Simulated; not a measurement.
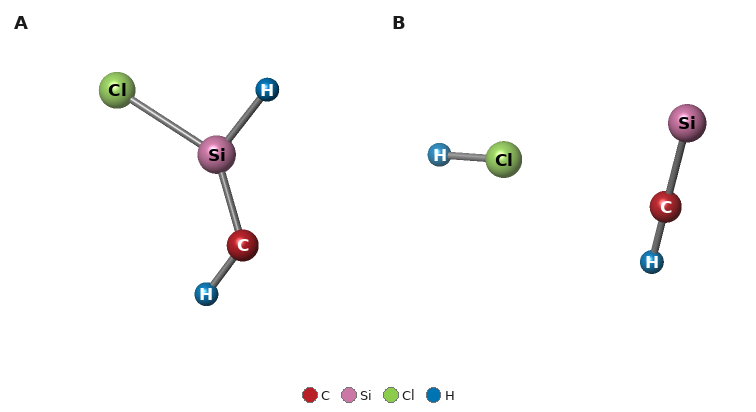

2 stationary structures of one formula. Charge −1, singlet. Geometries: PBE0-D4/def2-TZVPD. Electronic energies: RHF-CCSD(T) (frozen core)/def2-TZVPPD, without zero-point energy. No frequency run is at hand to confirm each as a minimum.

### Which is lowest in energy, and by how much?

A is lowest (Cs); B lies 25.5 kcal/mol above it (Cs).

Give E(B) − E(A) in kcal/mol at these levels too: PBE0-D4/def2-TZVPPD; RHF-CCSD(T) (frozen core)/def2-TZVPPD; PBE0-D4/def2-TZVPD; B3LYP-D4/def2-TZVPPD; ωB97M-V/def2-TZVPPD; r2SCAN-D4/def2-TZVPPD; PBE-D4/def2-TZVPPD.

```tsv
level	E(B) − E(A) (kcal/mol)
PBE0-D4/def2-TZVPPD	+30.5
RHF-CCSD(T) (frozen core)/def2-TZVPPD	+25.5
PBE0-D4/def2-TZVPD	+30.8
B3LYP-D4/def2-TZVPPD	+28.6
ωB97M-V/def2-TZVPPD	+27.7
r2SCAN-D4/def2-TZVPPD	+31.5
PBE-D4/def2-TZVPPD	+29.8
```

Timing: 14 timed runs behind this (inputs of 5 atoms) needed 1.5 to 21 s of wall time each (median 3.2 s), on 2 threads of Arm Neoverse V1. The hosts were shared, so the times are rough. The program was a development build.
